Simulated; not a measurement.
**MP2/cc-pVDZ-DK (sfX2C, accuracy low) run of C2H3BrF2 (2-bromo-1,1-difluoroethane)**

What is the energy difference between two shapes of C2H3BrF2 (2-bromo-1,1-difluoroethane) at MP2/cc-pVDZ-DK (sfX2C, accuracy low)? 

Program for the calculation: unnamed code.

## Step 1: The structure to begin with

C2H3BrF2: 8 atoms, total charge 0, spin state singlet. As SMILES, `FC(F)CBr`. Geometry: relaxed at PBE0-D4/def2-TZVP.

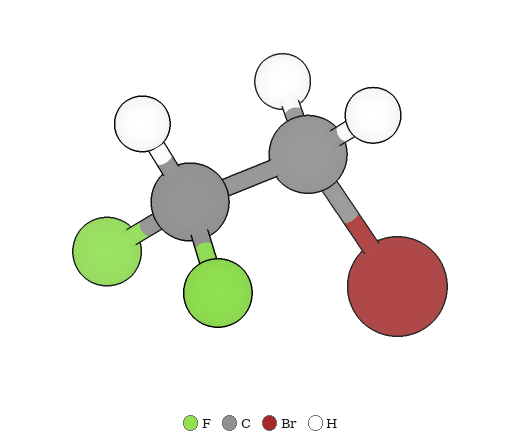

Viewed from a chosen angle; fluorine green, carbon grey, bromine red, hydrogen white.

## Step 2: A single-point energy at MP2/cc-pVDZ-DK (sfX2C, accuracy low)

The input, input.yaml:

```yaml
crystal:
  periodic: [false, false, false]
  atoms:
    - {symbol: F, position_ang: [-1.362400, 0.778100, 0.793500]}
    - {symbol: C, position_ang: [-0.078300, 0.369500, 0.694100]}
    - {symbol: F, position_ang: [0.136900, -0.560000, 1.651000]}
    - {symbol: C, position_ang: [0.216600, -0.178100, -0.676000]}
    - {symbol: Br, position_ang: [-0.883200, -1.697100, -1.123500]}
    - {symbol: H, position_ang: [0.568100, 1.230600, 0.907600]}
    - {symbol: H, position_ang: [0.032200, 0.591500, -1.423000]}
    - {symbol: H, position_ang: [1.255100, -0.499900, -0.723500]}
basis:
  gaussian:
    orbitals: cc-pVDZ-DK.json
correlation:
  method: mp2
  electrons: all
accuracy: low
```

The basis set cc-pVDZ-DK is read from a file made from the Basis Set Exchange's data (not shown).

Started as:

```bash
$ dft run input.yaml --threads 1 --pin off --max-ram 2610MiB --events-out events.jsonl --progress --plain --runs-dir runs
```

Standard output:

```text
Warning: RAYON_NUM_THREADS=1 ignored (pool sized by the plan → 1); use --threads N
Functional definition: HF
  name "HF"
  exchange = exact_x
  correlation = 0
965 factors; integrals over basis functions are off by at most 1.1e-3 eV
mean field evaluation 1: about -78390.9774 eV, gradient 3.2e1 eV
mean field evaluation 2: about -78391.0971 eV, gradient 3.2e1 eV
mean field evaluation 4: about -78393.3956 eV, gradient 3.2e0 eV
mean field evaluation 8: about -78393.4329 eV, gradient 1.7e-1 eV
mean field -78393.43301402 eV, -2880.9055262879 hartree, gradient 2.2e-6 eV, S^2 0.000000; 0 other end points of the search recorded, 0 dependent functions left out
reference -78393.43301402 eV, -2880.9055262879 hartree; 34, 34 occupied and 64, 64 virtual orbitals, 965 factors
second order -21.60753509 eV of doubles, -0.00000000 eV of singles
Total energy: -78415.04054911 eV, -2881.6995885563 hartree
Relativity: scalar
```

Wall time 2.8 s (1 thread of Arm Neoverse V1, shared host).

## Step 3: The distorted shape at the same level

The input, input.yaml:

```yaml
crystal:
  periodic: [false, false, false]
  atoms:
    - {symbol: F, position_ang: [-1.185292, 0.845467, 0.733622]}
    - {symbol: C, position_ang: [-0.147541, 0.366184, 0.740739]}
    - {symbol: F, position_ang: [0.130082, -0.584008, 1.689189]}
    - {symbol: C, position_ang: [0.438900, -0.224012, -0.794449]}
    - {symbol: Br, position_ang: [-0.928945, -1.671833, -1.149983]}
    - {symbol: H, position_ang: [0.447706, 1.119339, 0.850613]}
    - {symbol: H, position_ang: [-0.210396, 0.478721, -1.475685]}
    - {symbol: H, position_ang: [1.185543, -0.498905, -0.831818]}
basis:
  gaussian:
    orbitals: cc-pVDZ-DK.json
correlation:
  method: mp2
  electrons: all
accuracy: low
```

The basis set cc-pVDZ-DK is read from a file made from the Basis Set Exchange's data (not shown).

Started as:

```bash
$ dft run input.yaml --threads 1 --pin off --max-ram 2610MiB --events-out events.jsonl --progress --plain --runs-dir runs
```

Standard output:

```text
Warning: RAYON_NUM_THREADS=1 ignored (pool sized by the plan → 1); use --threads N
Functional definition: HF
  name "HF"
  exchange = exact_x
  correlation = 0
964 factors; integrals over basis functions are off by at most 8.2e-4 eV
mean field evaluation 1: about -78384.9283 eV, gradient 3.0e1 eV
mean field evaluation 2: about -78385.0585 eV, gradient 3.0e1 eV
mean field evaluation 4: about -78387.1667 eV, gradient 3.3e0 eV
mean field evaluation 8: about -78387.2018 eV, gradient 2.0e-1 eV
mean field -78387.20199403 eV, -2880.6765405266 hartree, gradient 1.8e-6 eV, S^2 0.000000; 0 other end points of the search recorded, 0 dependent functions left out
reference -78387.20199403 eV, -2880.6765405266 hartree; 34, 34 occupied and 64, 64 virtual orbitals, 964 factors
second order -21.51958702 eV of doubles, -0.00000000 eV of singles
Total energy: -78408.72158105 eV, -2881.4673707632 hartree
Relativity: scalar
```

Wall time 3 s (1 thread of Arm Neoverse V1, shared host).

## Step 4: What came out

Level: MP2/cc-pVDZ-DK (sfX2C, accuracy low).

| quantity | value |
| --- | --- |
| first shape: total energy | -2881.69959 Eh |
| first shape: correlation energy | -794.1 mEh |
| distorted shape: total energy | -2881.46737 Eh |
| distorted shape: correlation energy | -790.8 mEh |
| energy change with the atoms displaced | 6.319 eV |

What this shows: With the atoms displaced the energy rises by 6.32 eV (610 kJ/mol). The first shape isn't relaxed at this level, so the change isn't measured from a minimum. The accuracy setting (first shape) is loose, so the last digits carry no meaning. The accuracy setting (distorted shape) is loose, so the last digits carry no meaning.
